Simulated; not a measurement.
## Simulated STM of 2H-VSeTe, 2 layers, 2H stacking

What would an STM show on 2H-VSeTe, 2 layers, 2H stacking at several biases?

Method: plane-wave DFT, PBE-D3(BJ), built-in PAW, in the first sound run; inputs show where later runs differ.

### 1. The structure

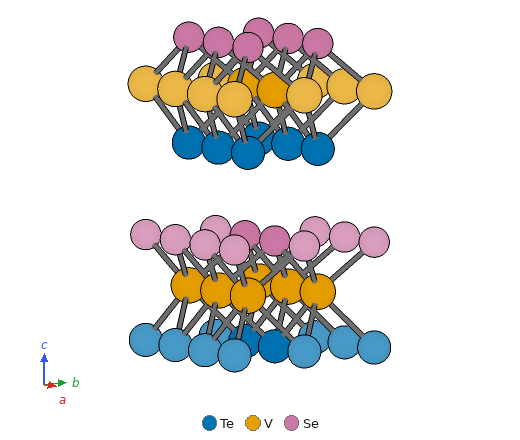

The starting structure, seen from the side, with the c axis up (tellurium blue, vanadium orange, selenium pink). 2×1×1 cells are drawn. Some periodic images of atoms are drawn too.

The cell holds 6 atoms: 2 Te, 2 V and 2 Se. Its edges and angles: a = 3.465 Å, b = 3.465 Å, c = 51.764 Å, α = 90.0°, β = 90.0°, γ = 120.0°. Vacuum lies along c.

### 2. Relaxing the slab

The starting cell is a guess, so the in-plane lattice and the atoms are relaxed first, with the slab cut off from its images along the normal.

input.yaml reads:

```yaml
crystal:
  lattice:
    - [3.465, 0.0, 0.0]
    - [-1.7325, 3.0007780241, 0.0]
    - [0.0, 0.0, 51.7640912082]
  atoms:
    - { symbol: Te, position: [0.3333333333, 0.6666666667, 0.3998911121] }
    - { symbol: V, position: [0.0, 0.0, 0.4370992647], spin: 1.0 }
    - { symbol: Se, position: [0.3333333333, 0.6666666667, 0.4690905421] }
    - { symbol: Te, position: [0.0, 0.0, 0.5309094579] }
    - { symbol: V, position: [0.3333333333, 0.6666666667, 0.5681176106], spin: 1.0 }
    - { symbol: Se, position: [0.0, 0.0, 0.6001088879] }
  periodic: [true, true, false]
magnetization:
  spin_polarized: true
kpoints:
  mp_grid: { grid: [9, 9, 1] }
hamiltonian:
  xc: pbe
  dispersion: d3bj
scf:
  occupations: { method: fermi_dirac, width: 0.05 }
  convergence: { dr2_threshold: 1.0e-09 }
relax:
  f_tol: 0.015
  max_steps: 90
  cell: {}
output:
  write_potential: true
  write_density: true
  volumetric_format: npy
```

Started as:

```console
$ dft run input.yaml --threads 4 --pin off --max-ram 6144MiB --backend cpu --events-out ev --progress --plain --runs-dir out
```

Numbers of over 12 decimals in the logs are rounded to 6 here.

The program printed:

```text
Warning: relax.cell: scf.convergence.dr2_threshold = 1e-9 eV is looser than the 1.44684225338e-10 eV advised for a relaxation that steers and ends on the stress (1e-10 eV for each atom of the cell: 6, times the square of relax.cell.stress_2d_tol = 0.05 N/m over 20.4 Å (the atoms' height at the walk's start and 5 Å past either face), 2.455e-2 GPa, over a crystal's default 0.05). What an SCF threshold leaves in a stress goes as its square root, and in the free energy as the threshold itself, and one threshold admits the most on a small cell: [figures from the program's tests cut] Set scf.convergence.dr2_threshold to 1.44684225338e-10 eV or tighter. [rest of the remark cut]
Engine: dft, aarch64-unknown-linux-gnu
Pseudopotentials: kind: paw
Pseudopotential: Te, paw, valence charge 16, recommended cutoff 420 eV (normal), Te.paw
Pseudopotential: V, paw, valence charge 13, recommended cutoff 420 eV (normal), V.paw
Pseudopotential: Se, paw, valence charge 16, recommended cutoff 420 eV (normal), Se.paw
Functional definition: PBE
  parameter kappa = 0.804
  parameter beta = 0.066725
  exchange = pbe_x(kappa = kappa, mu = beta*pi^2/3)
  correlation = pbe_c(beta = beta)
Crystal: 6 atoms, lattice volume = 538.227 Å³
Basis set: ecut = 420 eV, 10499 PW (Γ), exchange–correlation on 48×48×720 points (8 copies of the dense FFT grid, shifted against one another)
Bands: 56, of which v1, the nominal top of the filled ones, is band 45 counted from 1 (44 counted from 0)
Symmetry: 6 space group operations
Space group: P3m1 (ITA 156), of the structure as read, at distance tolerance 8.1e-5 Å
Magnetic group: BNS 156.49 (UNI 1279), of the structure as read, at distance tolerance 8.1e-5 Å
k-points: 12 of 81 (time reversal used)
Non-local potential: Te, projectors of the file, l = 0: 2, l = 1: 2, l = 2: 2, l = 3: 2
Non-local potential: V, projectors of the file, l = 0: 3, l = 1: 2, l = 2: 3, l = 3: 1
Non-local potential: Se, projectors of the file, l = 0: 2, l = 1: 2, l = 2: 3, l = 3: 1
PAW form: soft (Blöchl's): semilocal exchange-correlation on the pseudo side does not see the compensation charge
PAW one-centre angular grid: Te, 590 points (default); XC on 64 Gauss nodes
PAW one-centre angular grid: V, 590 points (default); XC on 64 Gauss nodes
PAW one-centre angular grid: Se, 590 points (default); XC on 64 Gauss nodes
Initial density: superposition of atomic densities (neutral atoms: chi_scale 0, normalization atom)
Starting moments: Σ|m| = 2 μB on 2 of 6 sites
Initial wavefunctions: pseudopotential atomic-orbital guess
Functional: x = pbe(κ = 0.804, μ = 0.219515), c = pbe(β = 0.066725)
SCF iter   1: F=—  HF=-30728.648536 eV  |F-HF|=—  |Δ(HF+E_count)|=         —  Δρ=9.87e-3 (↑9.87e-3 ↓8.83e-3)  dr2=4.67e0  dr2_m=3.34e-2  M=1.778 μB ∫|m|=2.140 μB  β_m=0.30  ethr=3.10e-3  ⟨swp⟩=18.0  Hψ=8048  notcnv=0
Mixer restart at iter 1: flushing history
preconditioner: auto → LDOS  [metal: Δε(μ)=0.007 eV  Ē_g=7.164 eV  σ=0.050 eV  W_gap=0.03  n_scr=32 (ndim 8)  ℏωp=9.3 eV  f_vac=0.722  D(μ)=2.85/eV (n_scr^D=16)]
spin=Collinear: LDOS preconditioning applied to the charge; magnetization (m = ρ↑ − ρ↓) channel mixes plain (no charge-response kernel on spin).
SCF iter   2: F=—  HF=-30727.839512 eV  |F-HF|=—  |Δ(HF+E_count)|=   8.09e-1  Δρ=5.46e-3 (↑5.04e-3 ↓5.46e-3)  dr2=5.04e-1  dr2_m=1.74e-2  M=1.806 μB ∫|m|=2.243 μB  β_m=0.37  ethr=3.10e-3  ⟨swp⟩=3.5  Hψ=2469  notcnv=0  defer=48
SCF iter   3: F=—  HF=-30727.800189 eV  |F-HF|=—  |Δ(HF+E_count)|=   3.93e-2  Δρ=3.23e-3 (↑2.27e-3 ↓3.23e-3)  dr2=1.07e-1  dr2_m=9.01e-3  M=1.859 μB ∫|m|=2.344 μB  β_m=0.55  ethr=5.60e-4  ⟨swp⟩=3.1  Hψ=2316  notcnv=0  defer=48
SCF iter   4: F=—  HF=-30727.886010 eV  |F-HF|=—  |Δ(HF+E_count)|=         —  Δρ=2.17e-3 (↑2.00e-3 ↓2.17e-3)  dr2=2.52e-2  dr2_m=1.95e-2  M=1.975 μB ∫|m|=2.681 μB  β_m=0.55  ethr=1.19e-4  ⟨swp⟩=3.3  Hψ=2656  notcnv=0  defer=48
SCF iter   5: F=—  HF=-30727.896440 eV  |F-HF|=—  |Δ(HF+E_count)|=   1.04e-2  Δρ=1.33e-3 (↑1.33e-3 ↓1.19e-3)  dr2=1.17e-2  dr2_m=7.45e-3  M=1.987 μB ∫|m|=2.780 μB  β_m=0.78  ethr=2.80e-5  ⟨swp⟩=3.2  Hψ=2531  notcnv=0  defer=48
SCF iter   6: F=—  HF=-30727.899008 eV  |F-HF|=—  |Δ(HF+E_count)|=         —  Δρ=7.10e-4 (↑6.86e-4 ↓7.10e-4)  dr2=2.34e-2  dr2_m=2.02e-3  M=1.988 μB ∫|m|=2.854 μB  β_m=0.78  ethr=1.30e-5  ⟨swp⟩=3.0  Hψ=2179  notcnv=0  defer=48
SCF iter   7: F=—  HF=-30727.898552 eV  |F-HF|=—  |Δ(HF+E_count)|=   4.56e-4  Δρ=1.93e-4 (↑1.93e-4 ↓1.46e-4)  dr2=2.95e-3  dr2_m=3.87e-5  M=1.992 μB ∫|m|=2.907 μB  β_m=0.63  ethr=1.30e-5  ⟨swp⟩=3.0  Hψ=2155  notcnv=0  defer=46
SCF iter   8: F=—  HF=-30727.898184 eV  |F-HF|=—  |Δ(HF+E_count)|=   3.68e-4  Δρ=9.74e-5 (↑9.74e-5 ↓7.35e-5)  dr2=8.80e-4  dr2_m=1.23e-5  M=1.992 μB ∫|m|=2.911 μB  β_m=0.61  ethr=3.28e-6  ⟨swp⟩=3.3  Hψ=2051  notcnv=0  defer=44
SCF iter   9: F=—  HF=-30727.898178 eV  |F-HF|=—  |Δ(HF+E_count)|=   6.41e-6  Δρ=4.72e-5 (↑4.27e-5 ↓4.72e-5)  dr2=5.78e-5  dr2_m=6.71e-6  M=1.992 μB ∫|m|=2.915 μB  β_m=0.63  ethr=9.78e-7  ⟨swp⟩=2.9  Hψ=1796  notcnv=0  defer=44
SCF iter  10: F=—  HF=-30727.898194 eV  |F-HF|=—  |Δ(HF+E_count)|=   1.62e-5  Δρ=1.84e-5 (↑1.84e-5 ↓1.62e-5)  dr2=2.82e-6  dr2_m=1.32e-6  M=1.992 μB ∫|m|=2.914 μB  β_m=0.82  ethr=6.42e-8  ⟨swp⟩=3.1  Hψ=1983  notcnv=0  defer=44
SCF iter  11: F=—  HF=-30729.654202 eV  |F-HF|=—  |Δ(HF+E_count)|=         —  Δρ=3.00e-2 (↑3.00e-2 ↓2.97e-2)  dr2=2.05e-2  dr2_m=4.39e0  M=-0.129 μB ∫|m|=2.930 μB  β_m=1.00  ethr=3.14e-9  ⟨swp⟩=3.4  Hψ=2648  notcnv=0  defer=44
Mixer restart at iter 11: flushing history
SCF iter  12: F=—  HF=-30727.900510 eV  |F-HF|=—  |Δ(HF+E_count)|=    1.75e0  Δρ=2.24e-3 (↑2.24e-3 ↓1.52e-3)  dr2=1.10e-1  dr2_m=1.64e-2  M=0.007 μB ∫|m|=2.902 μB  β_m=0.82  ethr=5.56e-5  ⟨swp⟩=4.1  Hψ=3359  notcnv=0  defer=44
SCF iter  13: F=—  HF=-30727.900721 eV  |F-HF|=—  |Δ(HF+E_count)|=   2.11e-4  Δρ=7.91e-4 (↑7.91e-4 ↓4.72e-4)  dr2=3.29e-2  dr2_m=1.33e-3  M=-0.085 μB ∫|m|=2.909 μB  β_m=0.73  ethr=5.56e-5  ⟨swp⟩=3.1  Hψ=2577  notcnv=0  defer=45
SCF iter  14: F=—  HF=-30727.901243 eV  |F-HF|=—  |Δ(HF+E_count)|=   5.22e-4  Δρ=4.03e-4 (↑4.03e-4 ↓3.54e-4)  dr2=2.47e-2  dr2_m=1.97e-4  M=-0.064 μB ∫|m|=2.929 μB  β_m=0.56  ethr=3.66e-5  ⟨swp⟩=3.3  Hψ=2551  notcnv=0  defer=47
SCF iter  15: F=—  HF=-30727.899917 eV  |F-HF|=—  |Δ(HF+E_count)|=   1.33e-3  Δρ=1.82e-4 (↑1.82e-4 ↓1.53e-4)  dr2=1.47e-3  dr2_m=8.19e-5  M=-0.069 μB ∫|m|=2.932 μB  β_m=0.71  ethr=2.74e-5  ⟨swp⟩=2.4  Hψ=1688  notcnv=0  defer=47
[...]
relax step   6: F+E_penalty+E_count = -30728.33255527 eV  Δ(F+E_penalty+E_count) = -1.989e-4 eV  max|allowed force component| = 4.395e-3 eV/Å  Δτ_max = 0.0137 Å  P = +0.027 N/m  Ω = 523.948 Å³  energy of the carried Pulay correction = +6.462e-4 eV  fix = [c, alpha, beta]  reactions: c +0.000 N/m  (11 SCF iters, accepted)
Initial wavefunctions: pseudopotential atomic-orbital guess (no wavefunctions were taken with the density)
iter 1 solved again at ethr=2.37e-7 eV; its pass at ethr=3.10e-3 eV (dr2=2.13e-4 eV) is discarded
SCF iter   1: F=—  HF=-30728.331942 eV  |F-HF|=—  |Δ(HF+E_count)|=         —  Δρ=8.48e-6 (↑8.48e-6 ↓8.46e-6)  dr2=6.35e-7  dr2_m=6.88e-9  M=-0.163 μB ∫|m|=2.260 μB  β_m=0.65  ethr=2.37e-7  ⟨swp⟩=6.5  Hψ=13964  notcnv=0
preconditioner: auto → LDOS  [metal: Δε(μ)=0.080 eV  Ē_g=7.275 eV  σ=0.050 eV  W_gap=0.35  n_scr=26 (ndim 8)  ℏωp=9.5 eV  f_vac=0.737  D(μ)=1.65/eV (n_scr^D=12)]
spin=Collinear: LDOS preconditioning applied to the charge; magnetization (m = ρ↑ − ρ↓) channel mixes plain (no charge-response kernel on spin).
SCF iter   2: F=—  HF=-30728.331856 eV  |F-HF|=—  |Δ(HF+E_count)|=   8.52e-5  Δρ=3.86e-6 (↑3.64e-6 ↓3.86e-6)  dr2=7.11e-7  dr2_m=1.34e-9  M=-0.163 μB ∫|m|=2.260 μB  β_m=0.50  ethr=7.05e-10  ⟨swp⟩=4.0  Hψ=3531  notcnv=0
SCF iter   3: F=—  HF=-30728.331856 eV  |F-HF|=—  |Δ(HF+E_count)|=   5.23e-8  Δρ=2.60e-6 (↑2.60e-6 ↓2.26e-6)  dr2=4.81e-7  dr2_m=1.43e-9  M=-0.163 μB ∫|m|=2.260 μB  β_m=0.44  ethr=7.05e-10  ⟨swp⟩=2.7  Hψ=1688  notcnv=0
SCF iter   4: F=—  HF=-30728.331856 eV  |F-HF|=—  |Δ(HF+E_count)|=   5.40e-9  Δρ=1.04e-6 (↑1.01e-6 ↓1.04e-6)  dr2=5.53e-8  dr2_m=2.58e-10  M=-0.163 μB ∫|m|=2.260 μB  β_m=0.43  ethr=5.35e-10  ⟨swp⟩=2.8  Hψ=1675  notcnv=0
SCF iter   5: F=—  HF=-30728.331856 eV  |F-HF|=—  |Δ(HF+E_count)|=   5.11e-8  Δρ=4.78e-7 (↑4.75e-7 ↓4.78e-7)  dr2=4.52e-9  dr2_m=1.04e-10  M=-0.163 μB ∫|m|=2.260 μB  β_m=0.46  ethr=6.14e-11  ⟨swp⟩=2.7  Hψ=1825  notcnv=0
SCF iter   6: F=—  HF=-30728.331857 eV  |F-HF|=—  |Δ(HF+E_count)|=   3.57e-8  Δρ=2.44e-7 (↑2.39e-7 ↓2.44e-7)  dr2=5.45e-10  dr2_m=2.90e-11  M=-0.163 μB ∫|m|=2.260 μB  β_m=0.54  ethr=5.02e-12  ⟨swp⟩=3.0  Hψ=2794  notcnv=0
SCF iter   7: F=—  HF=-30728.331857 eV  |F-HF|=—  |Δ(HF+E_count)|=   1.84e-8  Δρ=1.03e-7 (↑8.99e-8 ↓1.03e-7)  dr2=2.46e-10  dr2_m=1.34e-11  M=-0.163 μB ∫|m|=2.260 μB  β_m=0.54  ethr=1.00e-12  ⟨swp⟩=3.1  Hψ=2223  notcnv=0
SCF iter   8: F=-30728.331857 eV  HF=-30728.331857 eV  |F-HF|=5.82e-10  |Δ(HF+E_count)|=   6.06e-9  Δρ=3.40e-8 (↑3.40e-8 ↓3.34e-8)  dr2=9.32e-11  dr2_m=1.08e-12  M=-0.163 μB ∫|m|=2.260 μB  ethr=1.00e-12  ⟨swp⟩=13.1  Hψ=9022  notcnv=0
the starting moments were not kept: 1 of 2 ended reversed and 1 kept their direction, counting a site from 0.1 of the cell's largest site moment. The largest reversed, site 4 (counted from 0, in the order of the report's site_moments_mub), started with +1.0 μB and closes at -8.5e-1 μB in its sphere. The net magnetisation is 1.6e-1 μB in size, at most 0.1 of the 2 μB that the starting moments add up to as vectors.
SCF 7 converged in 8 iterations: F = -30728.331857 eV  dr2 = 9.32e-11
relax step   7: F+E_penalty+E_count = -30728.33185654 eV  Δ(F+E_penalty+E_count) = +6.987e-4 eV  max|allowed force component| = 4.426e-3 eV/Å  Δτ_max = 0.0000 Å  P = +0.032 N/m  Ω = 523.948 Å³  fix = [c, alpha, beta]  reactions: c +0.000 N/m  stress off target by 3.16e-2 N/m on what of the cell is left free  SCF on the basis re-selected at this cell (its energy is not comparable with the rows above)  (8 SCF iters)
basis re-selected at this cell: Δ(F+E_penalty+E_count) = +6.987e-4 eV, ΔP = +0.004 N/m vs the last step (what re-selecting the basis moved, of the pressure what is left beyond the Pulay correction that the steps carried, after the strain that the cell walked since its last selection, with what the two solves' SCF thresholds leave and, on support functions, any second-order correction that the steps lacked; it is no m [...]
WARN: The output density's exchange-correlation potential varies sharply where the density is thin. Do not read a vacuum level from v_tot or v_xc, or from such a field of the output density. On a cell that repeats whose density bears no net charge and no dipole along the vacuum's axis use v_es (v_loc + v_h of the components); under efield.dipole_correction with no amplitude use v_es + v_field, which holds any externa [...]
SCF converged after 8 iterations
Magnetization: -0.1628 μB (44.9186 up, 45.0814 down)
Absolute magnetization: 2.2597 μB (∫|ρ↑−ρ↓|, with the PAW one-centre terms)
Spin contamination: 0.8460 ħ² per cell (⟨S²⟩ above its minimum at these occupations)
Per-site moments (μB) at R_I (Å): [(-0.042552, 1.113579), (0.722274, 1.019482), (-0.021758, 1.019482), (0.051717, 1.113847), (-0.848055, 1.022771), (0.017829, 1.022771)]
Free energy (F): -30728.331857 eV
Harris-Foulkes:  -30728.331857 eV  (|F-HF|=5.82e-10)
Internal energy: -30728.317369 eV  (E = F + TS)
E sigma→0 (E₀):  -30728.324613 eV
Entropy (-TS):   -0.014488 eV (-2.415 meV/atom)
Fermi energy:    -5.038309 eV
--- Per-component energies (eV) ---
  E_band       = -3007.727370
  E_kinetic    = 1273.843059
  E_local      = -651042.954400  (includes V_loc(G=0)·N_el)
  E_nonlocal   = -1900.921914
  E_hartree    = 325059.710575
  E_xc         = -719.387376
  E_vxc        = -737.376158  (∫ρ·V_xc dr)
  E_paw        = -15374.296031  (= ΣΔE_a)
  E_vpaw       = -719.737528  (= ΣTr[D̂ρ^β])
  E_aug_tail   = -0.000928  (compensation charges beyond the density's cutoff)
  E_ewald      = 311978.186991
  E_disp       = -2.497344  (pairwise vdW)
  E_smearing   = -0.014488  (= −TS)
  E_closure    = 0.000000  (closes the sum)
  Σ components = -30728.331857   (vs F -30728.331857, Δ=0.00e0)
--- Forces (eV/Å), atoms counted from 1 ---
  atom   1  Te    -0.00000000    -0.00000000     0.00218329
  atom   2  V      0.00000000     0.00000000    -0.00442591
  atom   3  Se     0.00000000    -0.00000000     0.00090277
  atom   4  Te     0.00000000     0.00000000    -0.00037382
  atom   5  V      0.00000000    -0.00000000     0.00192565
  atom   6  Se     0.00000000     0.00000000    -0.00021304
  max |Σ_I F_I| component: 1.05e-6 eV/Å
--- 2D stress c σ (N/m, compression-positive) ---
        0.031590       0.000000       0.000000
        0.000000       0.031590       0.000000
        0.000000       0.000000       0.000000
  P = ½ c Tr σ = 0.0316 N/m
--- Band table (eV; the first three rows and the last of 24) ---
  k-point 0 ↑: bands = [... 41 lower, -5.6232, -5.1155, -5.1155, -4.6984, -4.0847, -2.6092, -2.6092, -2.2316, ... 7 higher]
  k-point 1 ↑: bands = [... 41 lower, -5.7507, -5.4575, -5.2544, -4.8280, -4.2003, -2.9400, -2.7087, -2.7066, ... 7 higher]
  k-point 2 ↑: bands = [... 41 lower, -6.0228, -5.9058, -5.4422, -5.3384, -4.5504, -3.7919, -3.2751, -3.2068, ... 7 higher]
  k-point 11 ↓: bands = [... 41 lower, -7.9123, -6.3713, -6.3318, -5.1908, -4.4865, -4.4577, -3.5693, -3.4905, ... 7 higher]
  the weakly bound empty levels are not read free of the cell's end (no_gap_told)
--- Relaxed structure (6 steps of the walk, 5 accepted, 1 SCFs on fresh bases) ---
  F+E_penalty+E_count = -30728.33185654 eV   max|allowed force component| = 4.426e-3 eV/Å   (the final SCF, on the basis selected at the relaxed cell)
  cell:  # Å, volume = 523.9482 Å³
    - [3.418728, 0, 0]
    - [-1.709364, 2.960705, 0]
    - [0, 0, 51.7640912082]
  atoms:
    - { symbol: Te, position: [0.333333, 0.666667, 0.405431] }
    - { symbol: V, position: [4.324128921271674e-18, -2.775557561562891e-17, 0.441010] }
    - { symbol: Se, position: [0.333333, 0.666667, 0.469744] }
    - { symbol: Te, position: [-1.4298442497894946e-18, -2.775557561562891e-17, 0.529616] }
    - { symbol: V, position: [0.333333, 0.666667, 0.565213] }
    - { symbol: Se, position: [-6.53101265901759e-18, -2.775557561562891e-17, 0.594202] }
```

It took 3 min on 4 threads of Arm Neoverse V2, shared host; peak memory 1.6 GiB.

Step by step:

| step | energy less that of the first step (eV) | largest force component (eV/Å) | volume (Å³) |
| --- | --- | --- | --- |
| 1 | 0.0000 | 1.5868 | 538.23 |
| 2 | -0.3061 | 0.9359 | 532.95 |
| 3 | -0.4283 | 0.1438 | 524.00 |
| 4 | -0.4190 | 0.1372 | 523.51 |
| 5 | -0.4324 | 0.0182 | 523.99 |
| 6 | -0.4326 | 0.0044 | 523.95 |
| 7* | -0.4319 | 0.0044 | 523.95 |

Relaxation steps marked * repeat the geometry before them on a plane-wave basis chosen anew for their cell, so energy and pressure can jump there. Relaxation step 4 was tried and not accepted.

Forces are held to the 6 operations that the run works with; a distortion that breaks them can't arise in this run.

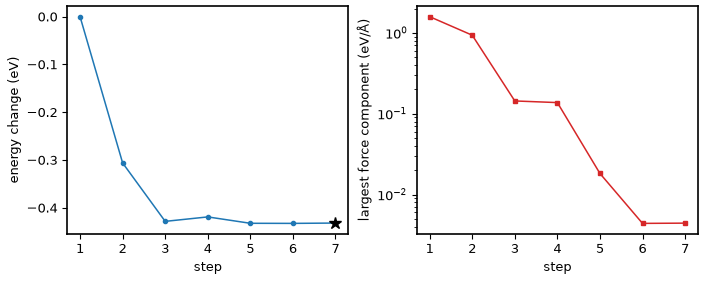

Energy and largest force along the relaxation. Stars mark steps on a basis chosen anew.

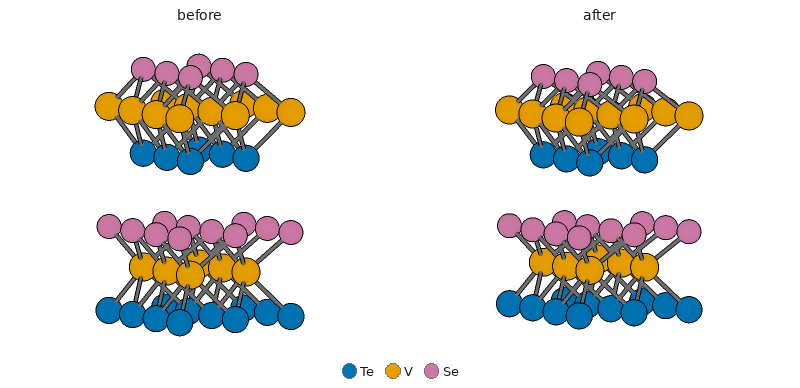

The structure before and after the relaxation, drawn at the same scale.

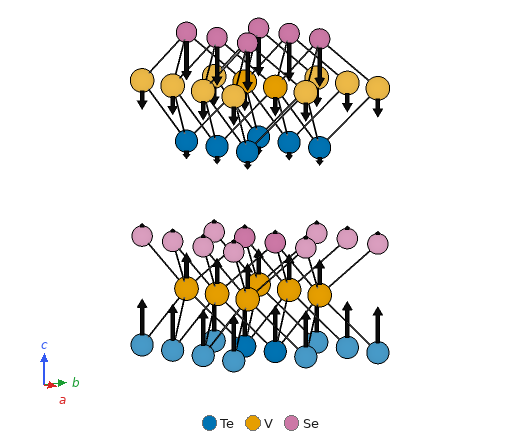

Displacements in the relaxation, exaggerated, measured against the changing cell; the longest in the cell stands for 0.31 Å. 2×1×1 cells are drawn. Some periodic images of atoms are drawn too.

| cell as run | before | after | change |
| --- | --- | --- | --- |
| a (Å) | 3.465 | 3.419 | -1.3 % |
| b (Å) | 3.465 | 3.419 | -1.3 % |

The atoms that moved most (Å, along periodic axes as changes of fractional coordinates times the final cell, across vacuum about the mean position):

| atom | dx | dy | dz | length |
| --- | --- | --- | --- | --- |
| Se6 | 0.000 | 0.000 | -0.306 | 0.306 |
| Te1 | 0.000 | 0.000 | 0.287 | 0.287 |
| V2 | 0.000 | 0.000 | 0.202 | 0.202 |
| V5 | 0.000 | 0.000 | -0.150 | 0.150 |
| Te4 | 0.000 | 0.000 | -0.067 | 0.067 |
| Se3 | 0.000 | 0.000 | 0.034 | 0.034 |

Final coordinates:

```xyz
6
Lattice="3.4187 0.0000 0.0000 -1.7094 2.9607 0.0000 0.0000 0.0000 51.7641" Properties=species:S:1:pos:R:3
Te    0.0000    1.9738   20.9868
V     0.0000    0.0000   22.8285
Se    0.0000    1.9738   24.3159
Te    0.0000    0.0000   27.4151
V     0.0000    1.9738   29.2578
Se    0.0000    0.0000   30.7583
```

This step gave:

```yaml
energy_at_zero_smearing: -30728.3246 eV
total_moment: -0.1628 μB
site_moments: -0.04255, 0.7223, -0.02176, 0.05172, -0.8481, 0.01783 μB
```

Site moment by atom:

| atom | site moment (μB) |
| --- | --- |
| Te1 | -0.043 |
| V2 | 0.722 |
| Se3 | -0.022 |
| Te4 | 0.052 |
| V5 | -0.848 |
| Se6 | 0.018 |

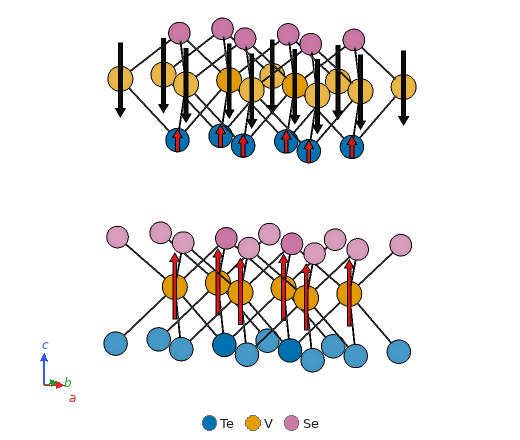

Site moment as arrows, the longest 0.848 μB. Up and down stand for the sign. Arrows give size and sign along the axis of quantisation, drawn up and down the page. Each arrow also spans its atom, so small moments look longer than they are. The two directions have two colours. 2×1×1 cells are drawn. Some periodic images of atoms are drawn too.

The lattice constant a goes from 3.465 to 3.419 Å.

(Part 1 of 4 ends here.)

[Logs are printed without paths, hosts, clocks, repeated set-up lines and the standing remarks that a program may print on its own settings, such as how far it seeks lower states.]

[Hosts, paths, dates, database ids (printed as entryN), source tags and the programs' standing remarks are cut or masked in the printed files.]
